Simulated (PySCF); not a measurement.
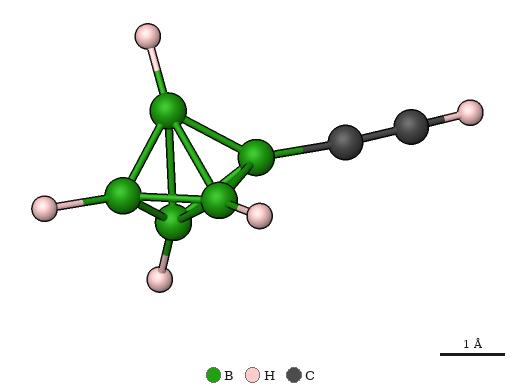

Starting structure of C₂H₅B₅ (charge −2). The picture is a ball-and-stick view, seen at a tilt.

The start comes from GFN2-xTB. Its atoms were then displaced at random by about 0.03 Å.

Theory: PBE0-D3(BJ)/def2-SVP geometry optimisation, gas phase (PySCF).

```xyz
12

B    -0.2812    0.1618    1.2651
B     0.1736   -1.2782    0.3170
B     0.2379    0.2660   -0.2936
B    -1.1263   -1.1264    1.1188
B    -1.2657   -0.3016   -0.2958
H    -0.2028    1.0563    2.2176
H     1.0087   -2.2563    0.1872
C     1.2558    1.1313   -1.1291
C     1.9409    1.8206   -1.7536
H     2.5884    2.4049   -2.3805
H    -2.0415   -1.8700    1.8806
H    -2.1723   -0.0911   -1.0829
```

Predict the outcome.

Answer. The energy falls by 31.1 kcal/mol in 12 geometry steps. The largest move after the best rigid fit is that of B4, 0.17 Å. By element the largest moves are B 0.17 Å, C 0.09 Å, H 0.09 Å. Among the contacts that change: B4–H11 1.404 → 1.225 Å, B2–B4 1.535 → 1.679 Å, B1–B4 1.548 → 1.681 Å, C8–C9 1.155 → 1.238 Å. Bond angles that change, for instance: B5–B4–H11 132.7° → 140.9°, B1–B4–B5 73.1° → 65.6°, B2–B1–H6 157.4° → 150.1°.

Final geometry:

```xyz
12

B    -0.3498    0.2036    1.2580
B     0.1796   -1.2785    0.3364
B     0.3227    0.2834   -0.2862
B    -1.2676   -1.2023    1.1849
B    -1.2518   -0.3074   -0.2411
H    -0.1891    0.9972    2.1857
H     0.9639   -2.2148    0.1801
C     1.2448    1.1452   -1.1343
C     1.9949    1.8467   -1.8253
H     2.6447    2.4563   -2.4227
H    -2.0169   -1.8905    1.8672
H    -2.1600   -0.1215   -1.0516
```

After the run, drawn alike:

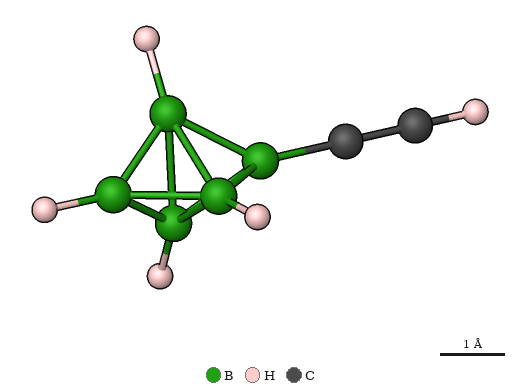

Limits of the set-up: the basis has no diffuse functions, which an anion needs.

A run of the PBE0-D3(BJ)/def2-SVP geometry optimisation behind this (12 atoms in its input) took 1.8 min of wall time on one thread of Arm Neoverse N1, with a peak memory of 0.48 GiB. The host was shared with other jobs, which can slow a run.
